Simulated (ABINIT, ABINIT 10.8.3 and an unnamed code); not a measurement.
# AlGaP2 (zincblende [001] superlattice) (P-4m2): one GW calculation in two programs

Wanted: a cross-check of GW on AlGaP2 (zincblende [001] superlattice) (P-4m2) between programs and kinds of potentials.

Method: LDA and many-body steps on it, plane waves, in ABINIT 10.8.3 and the unnamed code.

The structure was built from a prototype and need not be the compound's stable phase.

## Step 1: Set-up

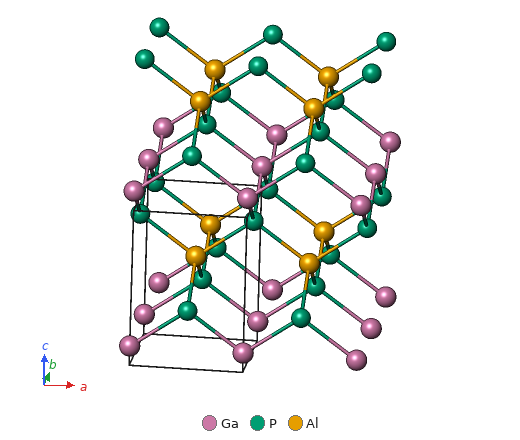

The starting structure, seen slightly off an axis (gallium pink, phosphorus teal, aluminium orange). 2×2×2 cells are drawn. Some periodic images of atoms are drawn too.

Coordinates:

```cif
data_structure
_symmetry_space_group_name_H-M 'P 1'
_symmetry_Int_Tables_number 1
_cell_length_a 3.8318
_cell_length_b 3.8318
_cell_length_c 5.4048
_cell_angle_alpha 90.000
_cell_angle_beta 90.000
_cell_angle_gamma 90.000
_cell_volume 79.36
loop_
_atom_site_label
_atom_site_type_symbol
_atom_site_fract_x
_atom_site_fract_y
_atom_site_fract_z
_atom_site_occupancy
Ga1 Ga 0.00000 0.00000 0.12500 1
P2 P 0.50000 0.00000 0.37425 1
Al3 Al 0.50000 0.50000 0.62500 1
P4 P 0.00000 0.50000 0.87575 1
```

The structure was relaxed with LDA. The structure type comes from a generator and need not be one that this composition takes. The runs that relaxed it are not among those shown.

## Step 2: Empty states on the mesh, 4×4×4 mesh, 317 bands

This step: ABINIT 10.8.3; DFT, LDA, plane waves, norm-conserving pseudopotentials.

The sums over transitions need many empty states on a uniform mesh; this step solves for them.

File run.abi:

```
acell 3*1.0 Angstrom
rprim 
  3.831797478269 -0.000000000000 -0.000000000000
  -0.000000000000 3.831797478269 0.000000000000
  -0.000000000000 0.000000000000 5.404841216857
ntypat 3
znucl 31 15 13
natom 4
typat 1 2 3 2
xred 
  0.000000000000 0.000000000000 0.125000000000
  0.500000000000 0.000000000000 0.374249172141
  0.500000000000 0.500000000000 0.625000000000
  0.000000000000 0.500000000000 0.875750827859
pp_dirpath "pseudos"
pseudos "Ga.upf, P.upf, Al.upf"
ecut 45
ngkpt 4 4 4
nshiftk 1
shiftk 0 0 0
kptopt 1
chksymbreak 0
iscf -2
irdden 1
istwfk *1
nband 317
nbdbuf 28
tolwfr 1e-09
nstep 60
prtvol 0
indata_prefix "in"
outdata_prefix "out"
tmpdata_prefix "tmp"
```

Command:

```bash
$ OMP_NUM_THREADS=1 mpirun -n 4 abinit run.abi > log
```

Numbers of over 12 decimals in the logs are rounded to 6 here.

What it wrote:

```text
.Version 10.8.3 of ABINIT. v10.8.2 released Aug 2026.

 Symmetries : space group P-4 m 2 (#115); Bravais tP (primitive tetrag.)
[... echo of the input left out ...]
== DATASET  1 ==================================================================
-   mpi_nproc: 4, omp_nthreads: 1 (-1 if OMP is not activated)

--- !DatasetInfo
iteration_state: {dtset: 1, }
dimensions: {natom: 4, nkpt: 18, mband: 317, nsppol: 1, nspinor: 1, nspden: 1, mpw: 7774, }
cutoff_energies: {ecut:  45.0, pawecutdg:  -1.0, }
[...]
4.72649    4.73637    4.73637    4.75309    4.75453    4.75453    4.75492    4.76149
   4.79955    4.81369    4.81370    4.81571    4.82716    4.83215    4.84695    4.86818
   4.87143    4.87371    4.87461    4.87701    4.88369
 prteigrs : prtvol=0 or 1, do not print more k-points.

== END DATASET(S) ==============================================================
================================================================================

 -outvars: echo values of variables after computation  --------
            nband         317
             nkpt          18
          spgroup         115
 [... the other variables as echoed above ...]

 Calculation completed.
```

It took 9.3 min on 4 MPI ranks of Arm Neoverse V2, shared host; peak memory 0.99 GiB; 37 min of CPU time.

This step gave:

```
gap                                                           : 1.440 eV
k of the valence top                                          : 0, 0, 0
k of the conduction bottom                                    : 0.5, 0.5, 0
least direct gap                                              : 1.496 eV
k points computed                                             : 18
lowest point of the top converged band, above the valence top : 119.0700 eV
```

On this mesh the gap is 1.440 eV.

The density comes from a self-consistent run that is not shown.

## Step 3: Screening, 4×4×4 mesh, 128 bands, screening to 176.9 eV

The RPA dielectric matrix is built and inverted for each q.

This step: RPA screening on LDA, plane waves, norm-conserving pseudopotentials.

run.abi: that of step 2 with these lines changed.

```diff
@@ -22,10 +22,11 @@
 chksymbreak 0
-iscf -2
-irdden 1
 istwfk *1
-nband 317
-nbdbuf 28
-tolwfr 1e-09
-nstep 60
-prtvol 0
+occopt 1
+irdwfk 1
+optdriver 3
+nband 128
+ecuteps 6.5
+inclvkb 2
+awtr 1
+symchi 1
 indata_prefix "in"
```

What it wrote:

```text
.Version 10.8.3 of ABINIT. v10.8.2 released Aug 2026.

 Symmetries : space group P-4 m 2 (#115); Bravais tP (primitive tetrag.)
[... echo of the input left out ...]
== DATASET  1 ==================================================================
-   mpi_nproc: 4, omp_nthreads: 1 (-1 if OMP is not activated)

--- !DatasetInfo
iteration_state: {dtset: 1, }
dimensions: {natom: 4, nkpt: 18, mband: 128, nsppol: 1, nspinor: 1, nspden: 1, mpw: 7774, }
cutoff_energies: {ecut:  45.0, pawecutdg:  -1.0, }
electrons: {nelect:   3.40000000E+01, charge:   0.00000000E+00, occopt:   1.00000000E+00, tsmear:   1.00000000E-02, }

 SCREENING: Calculation of the susceptibility and dielectric matrices

 Based on a program developped by R.W. Godby, V. Olevano, G. Onida, and L. Reining.
 Incorporated in ABINIT by V. Olevano, G.-M. Rignanese, and M. Torrent.
.Using double precision arithmetic ; gwpc =  8

[... cell and pseudopotentials left out ...]
--------------------------------------------------------------------------------

 ==== K-mesh for the wavefunctions ====
 Number of points in the irreducible wedge :    18
[... list of points left out ...]
 Together with  8 symmetry operations and time-reversal symmetry
 yields    64 points in the full Brillouin Zone.

 ==== Q-mesh for the screening function ====
 Number of points in the irreducible wedge :    18
[... list of points left out ...]
 Together with  8 symmetry operations and time-reversal symmetry
 yields    64 points in the full Brillouin Zone.

 setmesh: FFT mesh size selected  =    36x   36x   48
          total number of points  =        62208

 vcoul_init : cutoff-mode = AUXILIARY_FUNCTION
 q-points for optical limit:   1
     1)      0.000010    0.000020    0.000030

- screening: taking advantage of time-reversal symmetry
- Maximum band index for partially occupied states nbvw = 17
- Remaining bands to be divided among processors   nbcw = 111
- Number of bands treated by each node ~27

 Number of electrons calculated from density =   34.0000; Expected =   34.0000
 average of density, n =  0.063488
 r_s =    1.5550
 omega_plasma =   24.3054 [eV]

 calculating chi0 at frequencies [eV] :
  1    0.000000E+00    0.000000E+00
  2    0.000000E+00    2.430540E+01

--------------------------------------------------------------------------------
  q-point number  1        q = ( 0.000000, 0.000000, 0.000000) [r.l.u.]
--------------------------------------------------------------------------------
[... chi0 elements left out ...]
 For q-point:  0.000010 0.000020 0.000030
  dielectric constant =  11.0611
  dielectric constant without local fields =  12.3881

  Average fulfillment of the sum rule on Im[epsilon] for q-point    1 :     48.35  [%]
[... wings left out ...]
  q-point number  2        q = ( 0.250000, 0.000000, 0.000000) [r.l.u.]
--------------------------------------------------------------------------------
[... chi0 elements left out ...]
  Average fulfillment of the sum rule on Im[epsilon] for q-point    2 :     52.91  [%]

 [... 16 further q-points ...]
```

Elapsed: 5.8 min, on 4 MPI ranks; peak memory 4 GiB.

This step gave:

| Item | Value |
| --- | --- |
| ε∞ with local fields, on this mesh, along the program's q direction | 11.06 |
| the same without local fields | 12.39 |
| plasma frequency | 24.31 eV |
| plane waves in the screening matrix | 403 |

Local fields lower ε∞ by 11 %. On a Γ-centred mesh this coarse the value itself is usually too large, while a short band sum pulls it down.

## Step 4: ABINIT, norm-conserving, Godby-Needs plasmon pole

The self-energy is evaluated for the states that the input lists, and the levels follow from it, in one-shot runs by the linearised quasiparticle equation.

This step: G0W0 on LDA, plane waves, norm-conserving pseudopotentials.

run.abi: that of step 3 with these lines changed.

```diff
@@ -25,8 +25,17 @@
 irdwfk 1
-optdriver 3
+optdriver 4
 nband 128
+gwcalctyp 0
+ecutsigx 45
+symsigma 1
+nkptgw 2
+kptgw 
+  0.0000000000 0.0000000000 0.0000000000
+  0.5000000000 0.5000000000 0.0000000000
+bdgw 
+  16 19
+  15 19
 ecuteps 6.5
-inclvkb 2
-awtr 1
-symchi 1
+irdscr 1
+ppmodel 1
 indata_prefix "in"
```

What it wrote:

```text
.Version 10.8.3 of ABINIT. v10.8.2 released Aug 2026.

 Symmetries : space group P-4 m 2 (#115); Bravais tP (primitive tetrag.)
[... echo of the input left out ...]
== DATASET  1 ==================================================================
-   mpi_nproc: 4, omp_nthreads: 1 (-1 if OMP is not activated)

--- !DatasetInfo
iteration_state: {dtset: 1, }
dimensions: {natom: 4, nkpt: 18, mband: 128, nsppol: 1, nspinor: 1, nspden: 1, mpw: 7774, }
cutoff_energies: {ecut:  45.0, pawecutdg:  -1.0, }
electrons: {nelect:   3.40000000E+01, charge:   0.00000000E+00, occopt:   1.00000000E+00, tsmear:   1.00000000E-02, }

 SIGMA: Calculation of the GW corrections

 Based on a program developped by R.W. Godby, V. Olevano, G. Onida, and L. Reining.
 Incorporated in ABINIT by V. Olevano, G.-M. Rignanese, and M. Torrent.
.Using double precision arithmetic ; gwpc =  8

[... cell and pseudopotentials left out ...]
--------------------------------------------------------------------------------

 ==== K-mesh for the wavefunctions ====
 Number of points in the irreducible wedge :    18
[... list of points left out ...]
 Together with  8 symmetry operations and time-reversal symmetry
 yields    64 points in the full Brillouin Zone.

 ==== Q-mesh for screening function ====
 Number of points in the irreducible wedge :    18
[... list of points left out ...]
 Together with  8 symmetry operations and time-reversal symmetry
 yields    64 points in the full Brillouin Zone.

 vcoul_init : cutoff-mode = AUXILIARY_FUNCTION
 q-points for optical limit:   1
     1)      0.000010    0.000020    0.000030
 setmesh: FFT mesh size selected  =    45x   45x   64
          total number of points  =       129600

 Number of electrons calculated from density =   34.0000; Expected =   34.0000
 average of density, n =  0.063488
 r_s =    1.5550
 omega_plasma =   24.3054 [eV]

 === KS Band Gaps ===
  >>>> For spin  1
   Minimum direct gap =   1.4955 [eV], located at k-point      :   0.0000  0.0000  0.0000
   Fundamental gap    =   1.4397 [eV], Top of valence bands at :   0.0000  0.0000  0.0000
                                       Bottom of conduction at :   0.5000  0.5000  0.0000
 SIGMA fundamental parameters:
 PLASMON POLE MODEL  1
 number of plane-waves for SigmaX                 7731
 number of plane-waves for SigmaC and W            403
 number of plane-waves for wavefunctions          7731
 number of bands                                   128
 number of independent spin polarizations            1
 number of spinorial components                      1
 number of k-points in IBZ                          18
 number of q-points in IBZ                          18
 number of symmetry operations                       8
 number of k-points in BZ                           64
 number of q-points in BZ                           64
 number of frequencies for dSigma/dE                 9
 frequency step for dSigma/dE [eV]                0.25
 number of omega for Sigma on real axis              0
 max omega for Sigma on real axis  [eV]           0.00
 zcut for avoiding poles [eV]                     0.10

 EPSILON^-1 parameters (SCR file):
 dimension of the eps^-1 matrix on file            403
 dimension of the eps^-1 matrix used               403
 number of plane-waves for wavefunctions          7731
 number of bands                                   128
 number of q-points in IBZ                          18
 number of frequencies                               2
 number of real frequencies                          1
 number of imag frequencies                          1

 matrix elements of self-energy operator (all in [eV])

 Perturbative Calculation

--- !SelfEnergy_ee
iteration_state: {dtset: 1, }
kpoint     : [   0.000,    0.000,    0.000, ]
spin       : 1
KS_gap     :    1.495
QP_gap     :    2.316
Delta_QP_KS:    0.821
data: !SigmaeeData |
     Band     E0 <VxcDFT>   SigX SigC(E0)      Z dSigC/dE  Sig(E)    E-E0       E
       16   4.796 -12.580 -14.635   1.332   0.774  -0.292 -13.140  -0.560   4.236
       17   4.796 -12.580 -14.635   1.332   0.774  -0.292 -13.140  -0.560   4.236
       18   6.291  -9.593  -5.643  -3.622   0.798  -0.253  -9.331   0.261   6.553
       19   6.525 -11.318  -6.997  -3.635   0.793  -0.261 -10.774   0.544   7.069

--- !SelfEnergy_ee
iteration_state: {dtset: 1, }
kpoint     : [   0.500,    0.500,    0.000, ]
spin       : 1
KS_gap     :    3.850
QP_gap     :    4.856
Delta_QP_KS:    1.006
data: !SigmaeeData |
     Band     E0 <VxcDFT>   SigX SigC(E0)      Z dSigC/dE  Sig(E)    E-E0       E
       15   2.327 -11.480 -14.308   2.048   0.764  -0.309 -12.076  -0.596   1.731
       16   2.327 -11.480 -14.308   2.048   0.764  -0.309 -12.076  -0.596   1.731
       17   2.386 -10.990 -14.055   2.101   0.762  -0.312 -11.725  -0.735   1.651
       18   6.236  -9.313  -5.401  -3.574   0.801  -0.248  -9.042   0.271   6.506
       19   6.236  -9.313  -5.401  -3.574   0.801  -0.248  -9.042   0.271   6.506

== END DATASET(S) ==============================================================
================================================================================

 -outvars: echo values of variables after computation  --------
           etotal      0.0000000000E+00
            nband         128
             nkpt          18
          spgroup         115
 [... the other variables as echoed above ...]

 Calculation completed.
```

Wall time 38 s (4 MPI ranks); peak memory 3.6 GiB.

Numbers from this step:

| Item | Value |
| --- | --- |
| G0W0 gap on the points computed | 2.270 eV |
| starting gap on the mesh | 1.440 eV |
| k of the valence top | 0, 0, 0 |
| k of the conduction bottom | 0.5, 0.5, 0 |
| Z at the valence top | 0.774 |
| Z at the conduction bottom | 0.801 |
| least direct G0W0 gap on the computed points | 2.317 eV |

The gap on the mesh goes from 1.44 eV to 2.27 eV, a correction of +0.83 eV.

(Part 1 of 2 ends here.)

[Paths, hosts, dates, memory and timing lines, banners, echoed tables and standing remarks are left out of the program output.]

[Logs are printed without paths, hosts, clocks, repeated set-up lines and the standing remarks that a program may print on its own settings, such as how far it seeks lower states.]

[Runs of the session that timed out or met a known fault of the program may be left out.]

[Hosts, paths, dates, database ids (printed as entryN), source tags and the programs' standing remarks are cut or masked in the printed files.]

[G0W0 gaps are taken among the corrected bands and points alone; a level outside them can change the order at an edge.]

[Where the unnamed code stands beside ABINIT at settings called matched, ABINIT's density can come from a denser mesh and the files from another edition; pairs whose starting gaps differed by over 0.03 eV were left out, so agreement reads better than it is.]
